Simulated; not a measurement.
# Short-range order in amorphous Ga₂O₃

Amorphous Ga₂O₃ at 4.61 g/cm³. 80 atoms were held at 2800 K for 0.7 ps with the machine-learned potential MACE-MP-0b2 and cooled to 300 K within 2.7 ps, a quench that leaves the atoms little time to order. After that the atoms were relaxed with PBE in the fixed cell. At this density PBE finds a pressure of −2.1 GPa: the cell would rather shrink. g(r) compares the number of pairs at each distance with that of a uniform spread of atoms, here smoothed by 0.07 Å.

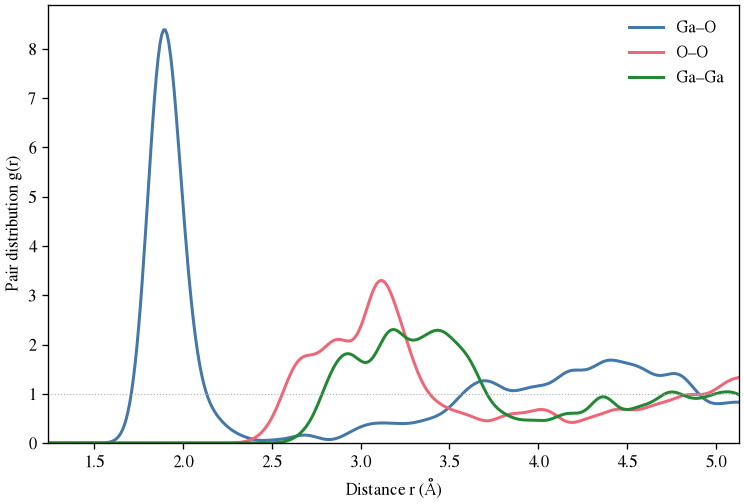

g(r) of Ga–O peaks at 1.9 Å. Counted to 2.5 Å, a Ga atom has 4.4 O neighbours on average. Beyond 5.1 Å, half the width of the box, the cell's own copies would show.

Values given without a source come from calculations.

Measured cost: 1.8 min on 4 threads of Arm Neoverse V1, shared host (relaxation of atoms, PBE, Ga2O3, 80 atoms, k-mesh 1×1×1, cutoff 420 eV).
